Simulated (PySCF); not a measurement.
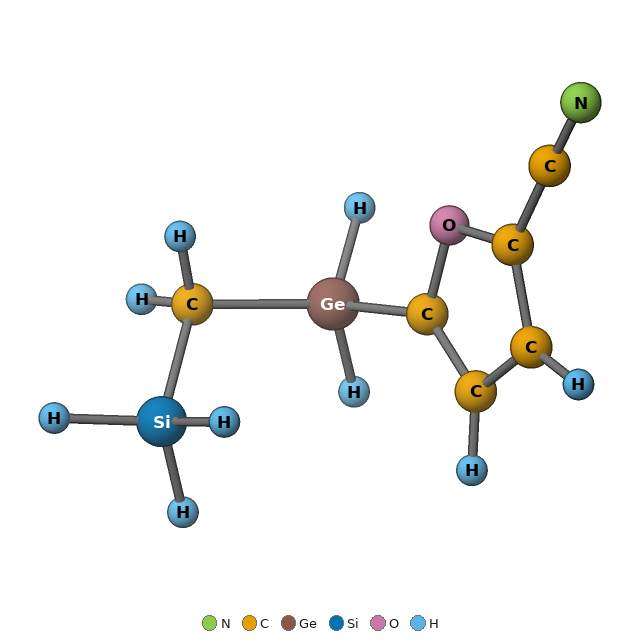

A ball-and-stick model of a molecule.

Computed geometry: GFN2-xTB optimisation. No frequency run is at hand to confirm it as a minimum.

Give the formula.

Answer. C6H9GeNOSi, 19 atoms: 6 carbon, 9 hydrogen, 1 germanium, 1 nitrogen, 1 oxygen and 1 silicon.

What is the point group of this geometry?

Answer. C1.

Name some functional groups or characteristic bonds that it holds.

Answer. Among them: nitrile, Si–H bond.

How many bonds of each kind are drawn?

Answer. 4 C–C, 4 C–H, 3 Si–H, 2 C–Ge, 2 C–O, 2 Ge–H, 1 C–N, 1 C–Si.

Write the SMILES.

Answer. N#Cc1cc[c]([GeH2][CH2][SiH3])o1

The parts below concern this one geometry. Atoms keep their numbers from picture to picture.

Shape

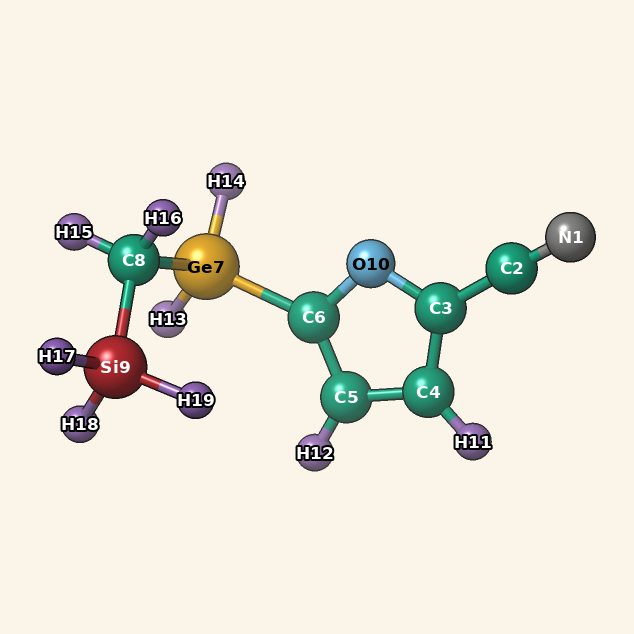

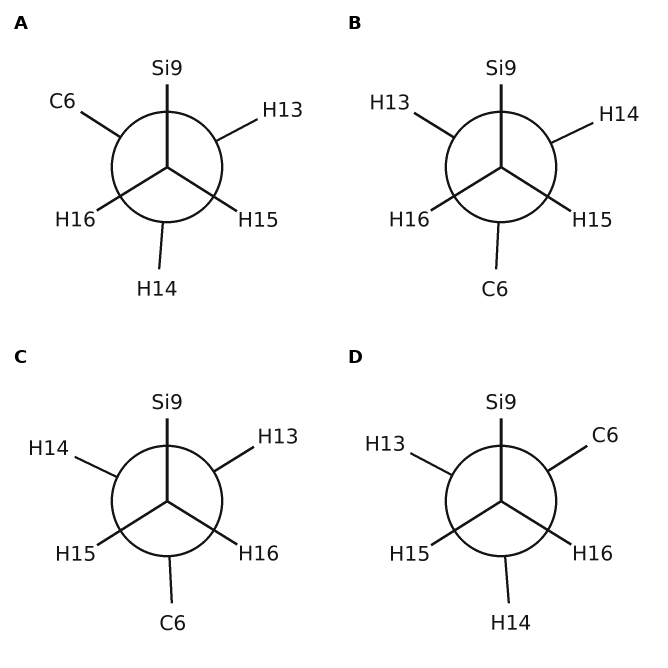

Depth is shown by fading: the farther an atom, the more it takes the colour of the background. Bonds that would overlap in a projection are set slightly apart. No frequency run is at hand to confirm it as a minimum.

Which Newman projection shows the view along C8–Ge7, with C8 in front?

Answer. A. The torsion angle Si9–C8–Ge7–C6 is −57°, synclinal (gauche).

Electronic properties

No frequency run is at hand to confirm it as a minimum. Method: PBE0/pcSseg-1, gas phase (PySCF 2.14.0).

Predict the main results.

- dipole moment: 4.74 D
- HOMO energy (Kohn–Sham orbital): −7.25 eV
- LUMO energy (Kohn–Sham orbital): −1.51 eV
- HOMO–LUMO gap: 5.74 eV

Bond orders

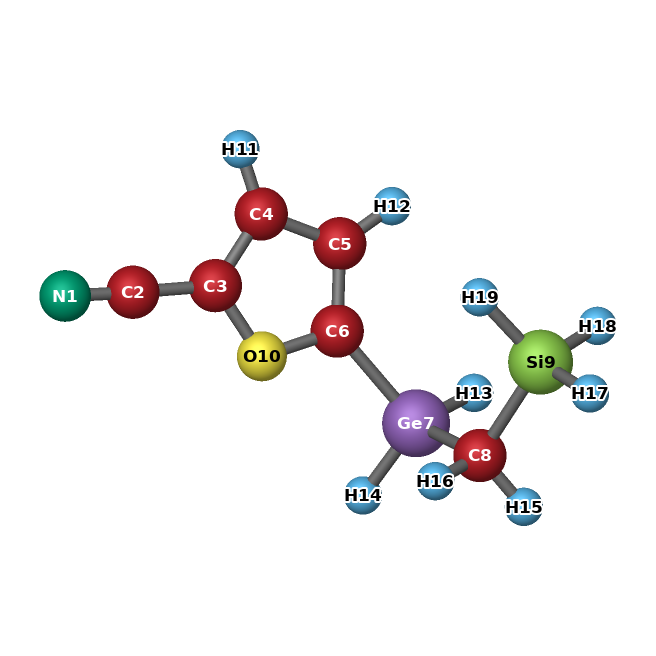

Every bond is drawn as one stick. No frequency run is at hand to confirm it as a minimum. Level of theory: PBE0/pcSseg-1 (PySCF 2.14.0).

List the Mayer bond orders of N1–C2, C2–C3, C3–C4, C3–O10, C4–C5, C5–C6, C6–Ge7, C6–O10, Ge7–C8, C8–Si9 (bonds between heavy atoms, one of each equivalent set).

```tsv
bond	Mayer order	length (Å)
N1–C2	3.00	1.147
C2–C3	1.04	1.402
C3–C4	1.46	1.377
C3–O10	1.04	1.352
C4–C5	1.31	1.406
C5–C6	1.53	1.371
C6–Ge7	0.77	1.943
C6–O10	1.05	1.344
Ge7–C8	0.98	1.970
C8–Si9	0.89	1.902
```

NMR shielding

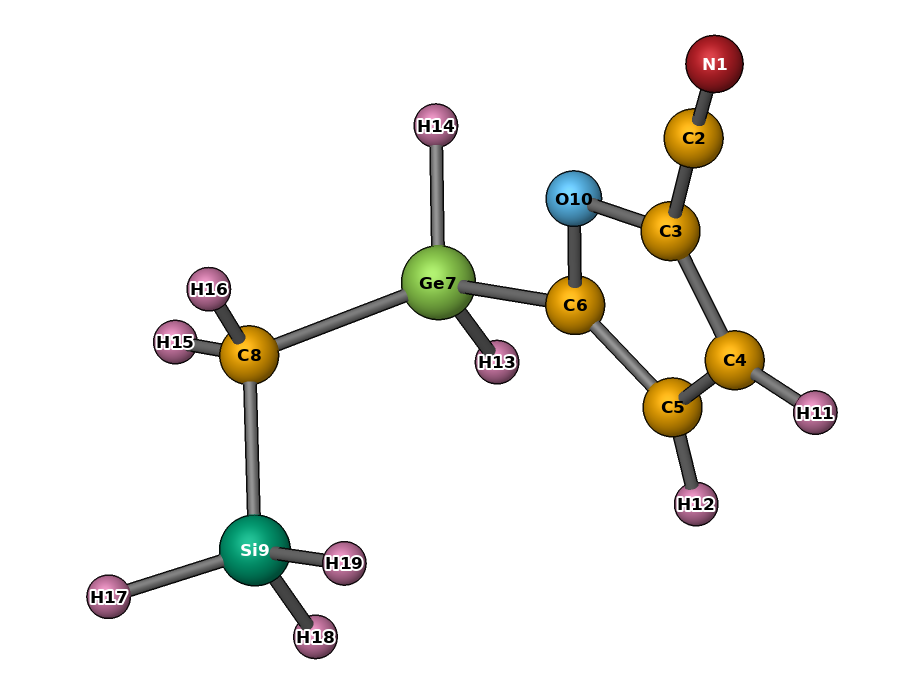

The questions are on isotropic NMR shieldings of the C atoms. No frequency run is at hand to confirm it as a minimum. Level of theory: GIAO PBE0/pcSseg-1 NMR shielding, non-relativistic, gas phase (PySCF 2.14.0).

Which C atom is the most shielded (lowest chemical shift)?

Answer. C8 (197.7 ppm).

Which C atom is the least shielded (highest chemical shift)?

Answer. C6 (20.7 ppm).

How wide is the range of C shifts?

Answer. 177.0 ppm.

List the isotropic NMR shieldings of the C atoms.

| atom | σ (ppm) |
| --- | --- |
| C2 | 70.2 |
| C3 | 49.4 |
| C4 | 55.1 |
| C5 | 58.2 |
| C6 | 20.7 |
| C8 | 197.7 |

Ring current

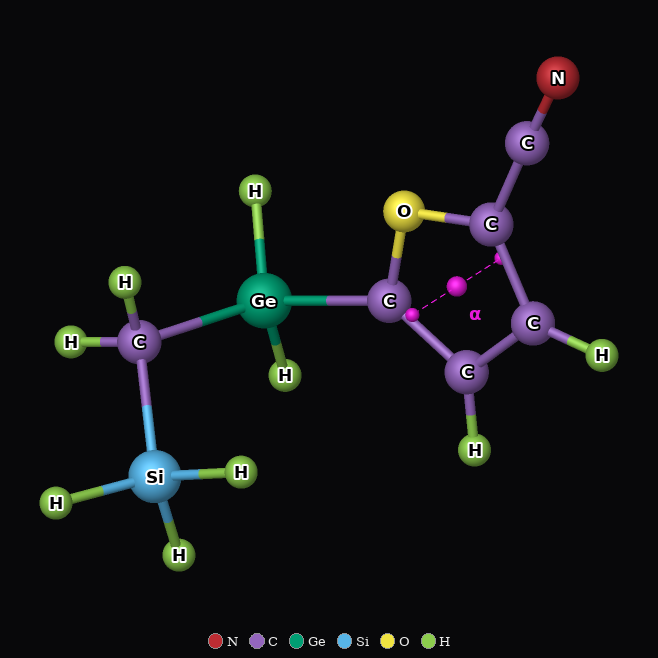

The small points mark where nucleus-independent chemical shifts (NICS) were computed: at the centre of each lettered ring and 1 Å above and below it. No frequency run is at hand to confirm it as a minimum. Level of theory: GIAO PBE0/pcSseg-1 NMR shielding, non-relativistic, gas phase (PySCF 2.14.0).

Give NICS(0), NICS(1) and the out-of-plane component NICS(1)zz for each ring (means of the two sides).

```json
{"ring": "α", "members": "C4O", "NICS(0)": "−12.2", "NICS(1)": "−10.9", "NICS(1)zz": "−26.7"}
```

Values in ppm.

What do the values say about the ring currents?

Answer. Ring α: diatropic, as in an aromatic ring. NICS is one index among several.

The geometry is semi-empirical. Around Ge, Si such bond lengths and angles can be off by a tenth of an ångström or more and by several degrees, and values that hang on the shape move with them.

Cost: the PBE0/pcSseg-1 NMR shielding run behind this (19 atoms in its input) took 2.3 min on one thread (processor not recorded).
